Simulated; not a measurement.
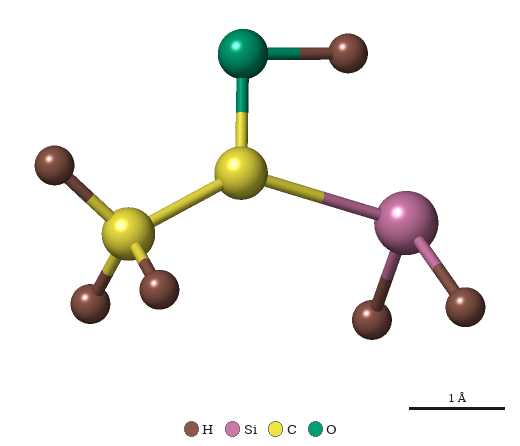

Starting structure of C2H6OSi. A ball-and-stick model, seen from a free direction.

The reaction that was planned forms H1–O5 and breaks H1–Si2 (atoms numbered from 1 in input order).

These are results of RKS PBE0-D4/def2-TZVP, not measurements.

Input
```yaml
crystal:
  periodic: [false, false, false]
  atoms:
    - {symbol: H, position_ang: [-1.024769, 1.279317, -1.237014]}
    - {symbol: Si, position_ang: [0.676275, 1.598180, -0.471651]}
    - {symbol: C, position_ang: [-0.382369, -0.035018, -0.186576]}
    - {symbol: C, position_ang: [-0.274824, -1.309457, 0.549677]}
    - {symbol: O, position_ang: [-1.411094, 0.186711, -0.876720]}
    - {symbol: H, position_ang: [1.035117, 2.068474, 0.922782]}
    - {symbol: H, position_ang: [2.013821, 1.079278, -0.958579]}
    - {symbol: H, position_ang: [-0.132071, -1.083725, 1.619390]}
    - {symbol: H, position_ang: [-1.148002, -1.961899, 0.406846]}
    - {symbol: H, position_ang: [0.648015, -1.821959, 0.231844]}
basis:
  gaussian: {orbitals: def2-TZVP}
hamiltonian: {xc: pbe0, dispersion: d4}
saddle:
  f_tol: 0.01
  max_steps: 50
  order_check: false
  mode_guess:
    - [-0.5618, -0.6150, 0.0161]
    - [0.2084, 0.2461, -0.0116]
    - [0.1402, 0.1311, 0.0072]
    - [-0.0449, 0.0653, -0.0594]
    - [0.1157, 0.2741, -0.0823]
    - [0.0881, -0.0730, 0.1234]
    - [0.1083, -0.0963, 0.0717]
    - [-0.0075, 0.0197, -0.0431]
    - [-0.0178, 0.0092, -0.0150]
    - [-0.0287, 0.0389, -0.0069]
```

Where does the saddle-point search end?

The atom that moves furthest after the best rigid fit is H6 (0.031 Å). By element the largest moves are H 0.031 Å, Si 0.014 Å, O 0.012 Å, C 0.008 Å. Among the contacts that change: Si2–C3 1.967 → 1.957 Å, C4–H10 1.102 → 1.095 Å, Si2–H7 1.515 → 1.508 Å, Si2–H6 1.515 → 1.508 Å. The search converged after 7 steps with a largest force component of 0.0086 eV/Å and a curvature of −8.70 eV/Å² along the mode that it followed.

Final geometry:

```xyz
10

H    -1.0246    1.2775   -1.2371
Si    0.6794    1.5879   -0.4805
C    -0.3746   -0.0340   -0.1858
C    -0.2724   -1.3067    0.5478
O    -1.4111    0.1923   -0.8655
H     1.0060    2.0628    0.9129
H     2.0218    1.0741   -0.9359
H    -0.1122   -1.0838    1.6073
H    -1.1464   -1.9464    0.4186
H     0.6342   -1.8238    0.2183
```

Timing: the run behind this (10 atoms in its input) took 57 s of wall time on 4 threads (processor not recorded). The program was a development build.
